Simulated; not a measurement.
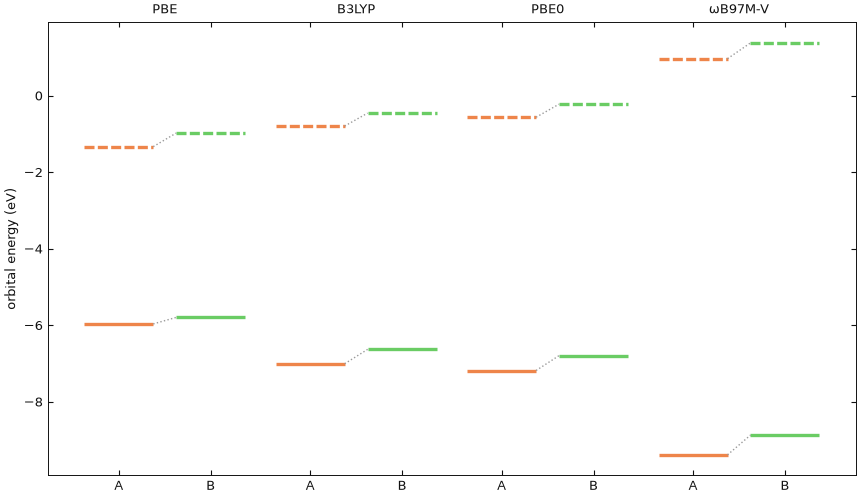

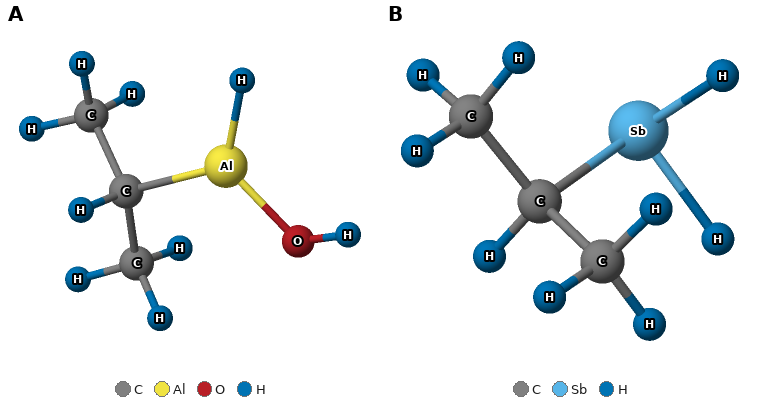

One change: A, C₃H₉AlO (SMILES C[CH](C)[AlH][OH]), becomes B, C₃H₉Sb (SMILES C[CH](C)[SbH2]). AlH₂O (bound through Al) on C is replaced by SbH₂. HOMO (solid) and LUMO (dashed) computed in def2-TZVPP at PBE0-D4/def2-TZVP geometries, both minima by their frequencies, gas phase. Empty levels above zero depend strongly on the basis.

> What does the change do to HOMO and LUMO?

PBE: the HOMO rises by 0.17 eV, the LUMO rises by 0.36 eV, and the separation goes from 4.63 to 4.82 eV. B3LYP: the HOMO rises by 0.38 eV, the LUMO rises by 0.34 eV, and the separation goes from 6.21 to 6.18 eV. PBE0: the HOMO rises by 0.39 eV, the LUMO rises by 0.34 eV, and the separation goes from 6.62 to 6.57 eV. ωB97M-V: the HOMO rises by 0.52 eV, the LUMO rises by 0.41 eV, and the separation goes from 10.36 to 10.25 eV.

> Do the functionals agree on the effect?

They agree on the direction for both levels; the HOMO shift lies between 0.17 and 0.52 eV and the LUMO shift between 0.34 and 0.41 eV, while the separations themselves differ by up to 5.7 eV between functionals.

Note: core potentials past krypton; spin-orbit coupling is left out, and with Sb it can shift these values; one conformer of each flexible molecule.
